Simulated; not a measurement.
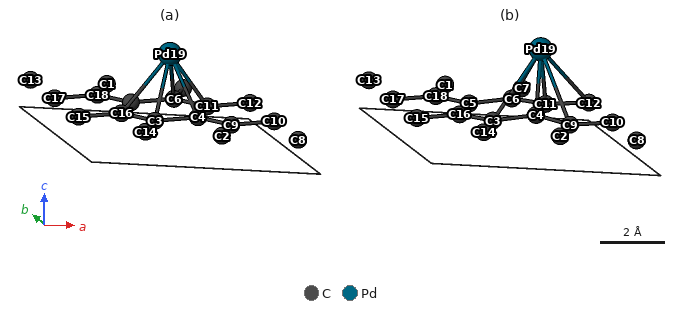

The structure of a slab of composition PdC18 before (left) and after (right) a relaxation, at one scale.

Style: ball-and-stick. Shown: the cell of the calculation, outlined in the plane, without the vacuum (origin shifted), slightly off an axis.

It is Pd on graphene monolayer, set down by a guess. The run was meant to prepare an end point of a later path (adatom hop) calculation, from a guessed geometry; whether the relaxed structure still is that end point isn't judged here.

Computed with DFT LDA, scalar-relativistic, plane waves, PAW. Set-up: plane-wave cutoff 420 eV; k-point mesh 2 × 2 × 1; occupations fermi dirac; smearing width 0.05 eV; no spin polarisation; atoms relaxed in a fixed cell; force threshold 0.03 eV/Å; at most 60 steps.

**Summarise the run.**

The atom that moves furthest relative to the structure's centre is Pd19 (1.03 Å at 78° to the normal (+c side)). By element the largest moves are Pd 1.03 Å, C 0.09 Å. The lattice vectors keep their values. Some distances before and after: C5–Pd19 2.394 → 3.303 Å, C16–Pd19 2.420 → 3.303 Å, C9–Pd19 3.275 → 2.782 Å, C6–Pd19 2.291 → 2.781 Å. Bond angles that change, for instance: C6–C11–Pd19 74.7° → 102.5°, C3–C4–Pd19 76.0° → 102.5°, C9–C4–Pd19 125.4° → 102.6°. After 13 accepted moves (14 points after the start) the energy has fallen by 0.166 eV per cell of the calculation. The largest force component goes from 1 to 0.0092 eV/Å. The line search rejected the trial step at point 10 of the run, counted from 0.

Limits of the set-up: the periodic images lie only 7.4 Å apart, so the values are limited by the cell's size.

Timing: a run of the LDA relaxation behind this (19 atoms in its input) needed 62 s of wall time on one thread of Arm Neoverse V2, with a peak memory of 0.58 GiB. The command was `dft run input.yaml --threads 1 --pin off --max-ram 3072MiB --backend cpu --events-out ev --progress --plain --runs-dir out`. The host was shared, and the program was a development build.
